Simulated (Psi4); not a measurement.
# Field calculation of AlNH2F

- system: AlNH2F, multiplicity 2, SMILES [NH2][Al][F]
- method: OREMP2/3-21G, UHF, in an applied electric field (Psi4 1.11)

The run did not end well. The geometry comes from this level: PBE0-D4/def2-TZVP.

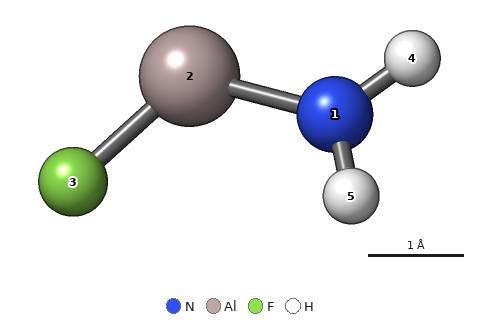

Figure 1. The structure as given in the input (ball-and-stick view, seen at a tilt; atoms are numbered from 1 in the order of the input). Sticks mark near contacts. Bond lengths as drawn: Al–F 1.66 Å, Al–N 1.77 Å and H–N 1.01 Å.

Input (alfh2n.py)
```python
import psi4

psi4.set_memory('1600 MB')
psi4.set_num_threads(1)
psi4.core.set_output_file('output.dat', False)

mol = psi4.geometry("""
0 2
N     -0.384700     0.499000    -0.263800
Al     0.632000    -0.282800     0.949500
F      1.228700    -1.786800     0.590000
H     -0.804300     1.408300    -0.162700
H     -0.621700     0.088600    -1.154400
symmetry c1
no_reorient
no_com
""")

psi4.set_options({
    'basis': '3-21G',
    'reference': 'uhf',
    'cc_type': 'df',
    'scf_type': 'df',
    'perturb_h': True,
    'perturb_with': 'dipole',
    'perturb_dipole': [0.0, 0.002, 0.0],
    'num_frozen_docc': 14,
})

result, w = psi4.energy('oremp2', return_wfn=True)
print(f'oremp2 energy: {result:.10f} Eh')
```

Run as:
```bash
python alfh2n.py
```

What the program printed
```
For method 'OREMP2', SCF Algorithm Type (re)set to DISK_DF.

   => Loading Basis Set <=

    Name: 3-21G
    Role: ORBITAL
    Keyword: BASIS

         ---------------------------------------------------------
                                   SCF
                              UHF Reference
                        1 Threads,   1525 MiB Core
         ---------------------------------------------------------

  ==> Geometry <==

    Molecular point group: c1
    Full point group: C1

    Geometry (in Angstrom), charge = 0, multiplicity = 2:

       Center              X                  Y                   Z               Mass
    ------------   -----------------  -----------------  -----------------  -----------------
         N           -0.384700000000     0.499000000000    -0.263800000000    14.003074004430
         AL           0.632000000000    -0.282800000000     0.949500000000    26.981538530000
         F            1.228700000000    -1.786800000000     0.590000000000    18.998403162730
         H           -0.804300000000     1.408300000000    -0.162700000000     1.007825032230
         H           -0.621700000000     0.088600000000    -1.154400000000     1.007825032230

  Running in c1 symmetry.

  Rotational constants: A =      0.99805  B =      0.13245  C =      0.11694 [cm^-1]
  Rotational constants: A =  29920.68668  B =   3970.83713  C =   3505.64403 [MHz]
  Nuclear repulsion =   91.930580712840168

  Charge       = 0
  Multiplicity = 2
  Electrons    = 31
  Nalpha       = 16
  Nbeta        = 15

  ==> Algorithm <==

  SCF Algorithm Type is DISK_DF.
  DIIS enabled.
  MOM disabled.
  Fractional occupation disabled.
  Guess Type is SAD.
  Energy threshold   = 1.00e-08
  Density threshold  = 1.00e-08
  Integral threshold = 1.00e-12

  ==> Primary Basis <==

  Basis Set: 3-21G
    Blend: 3-21G
    Number of shells: 21
    Number of basis functions: 35
    Number of Cartesian functions: 35
    Spherical Harmonics?: false
    Max angular momentum: 1

   => Loading Basis Set <=

    Name: (3-21G AUX)
    Role: JKFIT
    Keyword: DF_BASIS_SCF

  ==> Integral Setup <==

  ==> DiskDFJK: Density-Fitted J/K Matrices <==

    J tasked:                  Yes
    K tasked:                  Yes
    wK tasked:                  No
    Integrals threads:           1
    Memory [MiB]:             1144
    Algorithm:                Core
    Integral Cache:           SAVE
    Schwarz Cutoff:          1E-12
    Fitting Condition:       1E-10

   => Auxiliary Basis Set <=

  Basis Set: (3-21G AUX)
    Blend: DEF2-UNIVERSAL-JKFIT
    Number of shells: 100
    Number of basis functions: 381
    Number of Cartesian functions: 381
    Spherical Harmonics?: false
    Max angular momentum: 4

  Perturbing V by 0.002000 mu(y).
  Minimum eigenvalue in the overlap matrix is 7.2608890477E-02.
  Reciprocal condition number of the overlap matrix is 1.8866404247E-02.
    Using symmetric orthogonalization.

  ==> Pre-Iterations <==

  SCF Guess: Superposition of Atomic Densities via on-the-fly atomic UHF (no occupation information).

   -------------------------
    Irrep   Nso     Nmo
   -------------------------
     A         35      35
   -------------------------
    Total      35      35
   -------------------------

  ==> Iterations <==

                           Total Energy        Delta E     RMS |[F,P]|

   @DF-UHF iter SAD:  -393.78152457134672   -3.93782e+02   0.00000e+00
   @DF-UHF iter   1:  -394.76854318476603   -9.87019e-01   1.50648e-02 DIIS/ADIIS
   @DF-UHF iter   2:  -394.85162928487915   -8.30861e-02   8.89638e-03 DIIS/ADIIS
   @DF-UHF iter   3:  -394.88264726520367   -3.10180e-02   6.86656e-04 DIIS/ADIIS
   @DF-UHF iter   4:  -394.88326474399707   -6.17479e-04   1.32683e-04 DIIS/ADIIS
   @DF-UHF iter   5:  -394.88329650550492   -3.17615e-05   5.65975e-05 DIIS
   @DF-UHF iter   6:  -394.88330081993678   -4.31443e-06   2.38233e-05 DIIS
   @DF-UHF iter   7:  -394.88330216950720   -1.34957e-06   1.07081e-05 DIIS
   @DF-UHF iter   8:  -394.88330256030781   -3.90801e-07   4.11385e-06 DIIS
   @DF-UHF iter   9:  -394.88330262317800   -6.28702e-08   1.04222e-06 DIIS
   @DF-UHF iter  10:  -394.88330262639278   -3.21478e-09   3.86532e-07 DIIS
   @DF-UHF iter  11:  -394.88330262678687   -3.94095e-10   9.51749e-08 DIIS
   @DF-UHF iter  12:  -394.88330262680614   -1.92699e-11   2.18837e-08 DIIS
   @DF-UHF iter  13:  -394.88330262680722   -1.08002e-12   4.91930e-09 DIIS
  Energy and wave function converged.

  ==> Post-Iterations <==

   @Spin Contamination Metric:   3.083709581E-03
   @S^2 Expected:                7.500000000E-01
   @S^2 Observed:                7.530837096E-01
   @S   Expected:                5.000000000E-01
   @S   Observed:                5.000000000E-01

    Orbital Energies [Eh]
    ---------------------

    Alpha Occupied:

       1A    -58.076907     2A    -26.066742     3A    -15.442002
       4A     -4.885193     5A     -3.190487     6A     -3.186460
       7A     -3.184922     8A     -1.484224     9A     -1.101297
      10A     -0.635818    11A     -0.628975    12A     -0.578403
      13A     -0.560437    14A     -0.550749    15A     -0.390902
      16A     -0.315601

    Alpha Virtual:

      17A      0.086696    18A      0.163082    19A      0.181957
      20A      0.287480    21A      0.349897    22A      0.355616
      23A      0.362786    24A      0.532169    25A      0.548001
      26A      1.246761    27A      1.288523    28A      1.428661
      29A      1.609897    30A      1.627024    31A      2.314441
      32A      2.318792    33A      2.499949    34A      2.575730
      35A      3.744594

    Beta Occupied:

       1A    -58.071772     2A    -26.063993     3A    -15.439285
       4A     -4.874965     5A     -3.182124     6A     -3.181629
       7A     -3.176715     8A     -1.475590     9A     -1.095255
      10A     -0.632264    11A     -0.607246    12A     -0.559957
      13A     -0.557682    14A     -0.536137    15A     -0.395130

    Beta Virtual:

      16A      0.033728    17A      0.122356    18A      0.189756
      19A      0.196254    20A      0.330229    21A      0.354150
      22A      0.385247    23A      0.389149    24A      0.548921
      25A      0.584670    26A      1.253489    27A      1.290184
      28A      1.427545    29A      1.618750    30A      1.633540
      31A      2.315623    32A      2.325214    33A      2.510611
      34A      2.580535    35A      3.751194

    Final Occupation by Irrep:
              A
    DOCC [    15 ]
    SOCC [     1 ]
    NA   [    16 ]
    NB   [    15 ]

  @DF-UHF Final Energy:  -394.88330262680722

   => Energetics <=

    Nuclear Repulsion Energy =             91.9305807128401682
    One-Electron Energy =                -733.4989049866992445
    Two-Electron Energy =                 246.6850216470518262
    Total Energy =                       -394.8833026268072217

  UHF NO Occupations:
  HONO-2 :   14  A 1.9995795
  HONO-1 :   15  A 1.9990155
  HONO-0 :   16  A 1.0000000
  LUNO+0 :   17  A 0.0009845
  LUNO+1 :   18  A 0.0004205
  LUNO+2 :   19  A 0.0001083
  LUNO+3 :   20  A 0.0000171

Computation Completed

Properties will be evaluated at   0.000000,   0.000000,   0.000000 [a0]

Properties computed using the SCF density matrix

 Multipole Moments:

 ------------------------------------------------------------------------------------
     Multipole            Electronic (a.u.)      Nuclear  (a.u.)        Total (a.u.)
 ------------------------------------------------------------------------------------

 L = 1.  Multiply by 2.5417464519 to convert [e a0] to [Debye]
 Dipole X            :        -29.0763034           28.6395553           -0.4367481
 Dipole Y            :         28.7646790          -27.9069085            0.8577705
 Dipole Z            :        -27.3150937           27.3817536            0.0666599
 Magnitude           :                                                    0.9648640

 ------------------------------------------------------------------------------------

	total time  =          1 seconds =       0.02 minutes
  Constructing Basis Sets for DFOCC...

   => Loading Basis Set <=

    Name: (3-21G AUX)
    Role: JKFIT
    Keyword: DF_BASIS_SCF

   => Loading Basis Set <=

    Name: (3-21G AUX)
    Role: RIFIT
    Keyword: DF_BASIS_CC

  Module DFOCC Options:
  ----------------------------------------------------------------------------
  ACTIVE                        => (empty)
  BASIS_RELATIVISTIC            => (empty)
  BENCH                         => (empty)
  CC_DIIS_MAX_VECS              => (empty)
  CC_DIIS_MIN_VECS              => (empty)
  CC_LAMBDA                     => (empty)
  CC_MAXITER                    => (empty)
  CC_TYPE                       => DF              !
  CHOLESKY                      => FALSE           !
  CHOLESKY_TOLERANCE            => (empty)
  CI_TYPE                       => (empty)
  COMPUT_S2                     => (empty)
  CUBEPROP_BASIS_FUNCTIONS      => (empty)
  CUBEPROP_FILEPATH             => (empty)
  CUBEPROP_ISOCONTOUR_THRESHOLD => (empty)
  CUBEPROP_ORBITALS             => (empty)
  CUBEPROP_TASKS                => (empty)
  CUBIC_BASIS_TOLERANCE         => (empty)
  CUBIC_BLOCK_MAX_POINTS        => (empty)
  CUBIC_GRID_OVERAGE            => (empty)
  CUBIC_GRID_SPACING            => (empty)
  CUTOFF                        => (empty)
  DDX                           => (empty)
  DEBUG                         => (empty)
  DERTYPE                       => (empty)
  DF_BASIS_CC                   => (empty)
  DIE_IF_NOT_CONVERGED          => (empty)
  DKH_ORDER                     => (empty)
  DOCC                          => (empty)
  DO_DIIS                       => (empty)
  DO_LEVEL_SHIFT                => (empty)
  DO_SCS                        => FALSE           !
  DO_SOS                        => FALSE           !
  E3_SCALE                      => (empty)
  EKT_IP                        => (empty)
  EXTERNAL_POTENTIAL_SYMMETRY   => (empty)
  E_CONVERGENCE                 => 1e-06           !
  FREEZE_CORE                   => (empty)
  FREEZE_CORE_POLICY            => (empty)
  FROZEN_DOCC                   => (empty)
  FROZEN_UOCC                   => (empty)
  HESS_TYPE                     => (empty)
  INTEGRAL_CUTOFF               => (empty)
  INTEGRAL_PACKAGE              => (empty)
  LEVEL_SHIFT                   => (empty)
  LINEQ_SOLVER                  => (empty)
  LITERAL_CFOUR                 => (empty)
  LS_THC_BASIS_TOLERANCE        => (empty)
  LS_THC_DF                     => (empty)
  LS_THC_PRUNING_SCHEME         => (empty)
  LS_THC_RADIAL_POINTS          => (empty)
  LS_THC_SPHERICAL_POINTS       => (empty)
  LS_THC_S_EPSILON              => (empty)
  LS_THC_WEIGHTS_TOLERANCE      => (empty)
  MAT_NUM_COLUMN_PRINT          => (empty)
  MAX_MOGRAD_CONVERGENCE        => (empty)
  MAX_RADIAL_MOMENT             => (empty)
  MBIS_D_CONVERGENCE            => (empty)
  MBIS_MAXITER                  => (empty)
  MBIS_PRUNING_SCHEME           => (empty)
  MBIS_RADIAL_POINTS            => (empty)
  MBIS_SPHERICAL_POINTS         => (empty)
  MOLDEN_WITH_VIRTUAL           => (empty)
  MOLDEN_WRITE                  => (empty)
  MO_DIIS_NUM_VECS              => (empty)
  MO_MAXITER                    => (empty)
  MO_STEP_MAX                   => (empty)
  MP2_AMP_TYPE                  => (empty)
  MP2_OS_SCALE                  => (empty)
  MP2_SOS_SCALE                 => (empty)
  MP2_SOS_SCALE2                => (empty)
  MP2_SS_SCALE                  => (empty)
  MP2_TYPE                      => (empty)
  MP_TYPE                       => (empty)
  NAT_ORBS                      => FALSE           !
  NUM_FROZEN_DOCC               => 14              !
  NUM_FROZEN_UOCC               => (empty)
  NUM_GPUS                      => (empty)
  OCC_ORBS_PRINT                => (empty)
  OEPROP                        => (empty)
  OO_SCALE                      => (empty)
  OPT_METHOD                    => (empty)
  ORBITAL_OPTIMIZER_PACKAGE     => (empty)
  ORB_OPT                       => TRUE            !
  ORB_RESP_SOLVER               => (empty)
  ORTH_TYPE                     => (empty)
  PARENT_SYMMETRY               => (empty)
  PCG_BETA_TYPE                 => (empty)
  PCG_CONVERGENCE               => (empty)
  PCG_MAXITER                   => (empty)
  PCM                           => (empty)
  PE                            => (empty)
  PPL_TYPE                      => (empty)
  PRINT                         => (empty)
  PRINT_NOONS                   => (empty)
  PROPERTIES                    => (empty)
  PROPERTIES_ORIGIN             => (empty)
  PUREAM                        => (empty)
  QCHF                          => (empty)
  QC_MODULE                     => (empty)
  RAS1                          => (empty)
  RAS2                          => (empty)
  RAS3                          => (empty)
  RAS4                          => (empty)
  READ_SCF_3INDEX               => (empty)
  REGULARIZATION                => (empty)
  REG_PARAM                     => (empty)
  RELATIVISTIC                  => (empty)
  REMP_A                        => (empty)
  RESTRICTED_DOCC               => (empty)
  RESTRICTED_UOCC               => (empty)
  RMS_MOGRAD_CONVERGENCE        => (empty)
  R_CONVERGENCE                 => (empty)
  SCF_TYPE                      => DISK_DF         !
  SCREENING                     => (empty)
  SCS_TYPE                      => (empty)
  SOCC                          => (empty)
  SOS_TYPE                      => (empty)
  TRIPLES_IABC_TYPE             => (empty)
  WFN                           => (empty)
  WFN_TYPE                      => DF-OREMP        !
  WRITER_FILE_LABEL             => (empty)
  ZORA_BASIS_TOLERANCE          => (empty)
  ZORA_NR_DEBUG                 => (empty)
  ZORA_PRUNING_SCHEME           => (empty)
  ZORA_RADIAL_POINTS            => (empty)
  ZORA_SPHERICAL_POINTS         => (empty)

	Warning: cc_lambda option is changed to TRUE
	For this residual convergence, default PCG convergence is:     1.00e-07
	For this energy convergence, default RMS orbital gradient is:     3.16e-07
	For this energy convergence, default MAX orbital gradient is:     2.00e-06

 ==============================================================================
 ==============================================================================
 ==============================================================================

                     DF-OREMP

 ==============================================================================
 ==============================================================================
 ==============================================================================

	MO Hessian type is changed to 'APPROX_DIAG'
	MO spaces...

	 FC   AOCC   BOCC  AVIR   BVIR   FV
	------------------------------------------
	 14     2     1    19     20     0
	Reading DF integrals from disk ...
	Number of basis functions in the DF-HF basis: 381
	Number of basis functions in the DF-CC basis: 186

	Total memory requirement for DF+CC int:      0.62 MB

	Computing DF-MP2 energy using SCF MOs (Canonical DF-MP2)...
	=======================================================================
	Nuclear Repulsion Energy (a.u.)    :    91.93058071284017
	DF-HF Energy (a.u.)                :  -394.88330262680722
	REF Energy (a.u.)                  :  -394.88330262680722
	Alpha-Alpha Contribution (a.u.)    :    -0.00095368600279
	Alpha-Beta Contribution (a.u.)     :    -0.01038211744510
	Beta-Beta Contribution (a.u.)      :     0.00000000000000
	Scaled_SS Correlation Energy (a.u.):    -0.00031789533426
	Scaled_OS Correlation Energy (a.u.):    -0.01245854093412
	DF-SCS-MP2 Total Energy (a.u.)     :  -394.89607906307560
	DF-SOS-MP2 Total Energy (a.u.)     :  -394.89679937948586
	DF-SCSN-MP2 Total Energy (a.u.)    :  -394.88498111417215
	DF-MP2 Correlation Energy (a.u.)   :    -0.01133580344789
	DF-MP2 Total Energy (a.u.)         :  -394.89463843025510
	=======================================================================
	Using A=     0.15 as REMP mixing parameter

	Number of alpha independent-pairs:332
	Number of beta independent-pairs :314

 ==============================================================================
 ================ Performing DF-OREMP iterations... ===========================
 ==============================================================================
	            Minimizing DF-REMP-L Functional
	            ------------------------------
 Iter       E_total           DE           RMS MO Grad      MAX MO Grad      RMS T2
 ----    ---------------    ----------     -----------      -----------     ----------
	successfully fired up coupled DIIS...
   1     -394.8979261922     -3.95e+02       6.91e-04         6.85e-03        6.13e-04
   2     -394.8981502626     -2.24e-04       5.02e-04         4.86e-03        2.35e-04
   3     -394.8982906264     -1.40e-04       4.21e-04         4.00e-03        6.36e-05
   4     -394.8983525689     -6.19e-05       3.97e-04         4.04e-03        2.94e-05
   5     -394.8984261246     -7.36e-05       3.90e-04         4.10e-03        1.41e-05
   6     -394.8984661073     -4.00e-05       3.92e-04         4.13e-03        1.39e-05
   7     -394.8982567968      2.09e-04       3.79e-04         3.96e-03        1.30e-05
   8     -394.8977111461      5.46e-04       3.39e-04         3.41e-03        1.79e-05
   9     -394.8968993859      8.12e-04       2.53e-04         2.22e-03        6.08e-05
  10     -394.8970299636     -1.31e-04       2.47e-04         2.32e-03        1.67e-05
[... 59 lines of further cycles ...]
  70     -394.8967484311      2.16e-07       6.33e-05         8.16e-04        2.14e-06
  71     -394.8967481219      3.09e-07       6.32e-05         8.08e-04        2.15e-06
  72     -394.8967481089      1.30e-08       6.32e-05         8.08e-04        2.15e-06
  73     -394.8967489505     -8.42e-07       6.33e-05         8.10e-04        2.18e-06
  74     -394.8967473205      1.63e-06       6.31e-05         8.02e-04        2.13e-06
  75     -394.8967481956     -8.75e-07       6.32e-05         8.07e-04        2.18e-06
  76     -394.8967450883      3.11e-06       6.21e-05         7.75e-04        2.42e-06
  77     -394.8967282126      1.69e-05       5.61e-05         6.52e-04        1.57e-06
  78     -394.8967037508      2.45e-05       4.76e-05         4.42e-04        1.93e-06
  79     -394.8966995938      4.16e-06       4.53e-05         4.38e-04        1.30e-06
```

Outcome

```csv
quantity,value
outcome,stopped at the time limit
hardware,"1 thread of Intel Xeon @ 2.50GHz (Skylake/Cascade Lake), 64 GiB of memory available, shared host"
wall time,60 s (CPU time 22 s; the host was busy)
peak memory,0.2 GiB
```

Diagnosis

Some settings of this run were drawn to be unusual or wrong (num_frozen_docc set to 14). The run was cut off by its time limit, so the output is incomplete.
